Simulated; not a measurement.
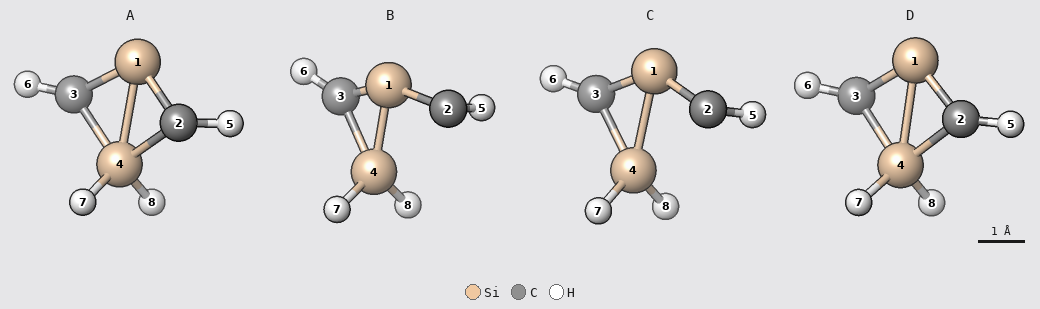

4 geometries from one relaxation of C2H4Si2, in shuffled order. The picture is a ball-and-stick view, seen at a tilt.



The calculation used RKS PBE-D4/def2-SVP. Settings: force threshold 0.03 eV/Å; at most 250 steps.

### Order the frames from highest to lowest energy.

B, C, A, D. They are steps 0, 2, 5, 12, at +184.4 kcal/mol, +24.5 kcal/mol, +2.76 kcal/mol relative to the last. After 12 geometry steps the energy has fallen by 184.4 kcal/mol. Largest force component: 33 eV/Å at the start, 0.019 eV/Å at the end. The largest move after the best rigid fit is that of H5, 0.62 Å. Largest moves by element: H 0.62 Å, Si 0.56 Å, C 0.54 Å. Near-neighbour distances that change, for instance: C2–Si4 2.577 → 1.907 Å, Si1–C3 1.304 → 1.758 Å, Si1–Si4 1.939 → 2.313 Å, C3–Si4 1.846 → 1.906 Å. Among the angles between lasting bonds that change: C2–Si1–C3 152.1° → 107.5°, Si1–C2–H5 91.4° → 133.4°, C2–Si1–Si4 86.8° → 53.8°. Among other motions, torsion angles change about Si1–C2 by about 45°.

Cost: the run behind this (8 atoms in its input) took 29 s on 2 threads of Arm Neoverse N1. Launch command: `dft run in.yaml --threads 2 --pin off --events-out ev --progress --plain --max-ram 4352MiB`. The host was shared, and the program was a development build.
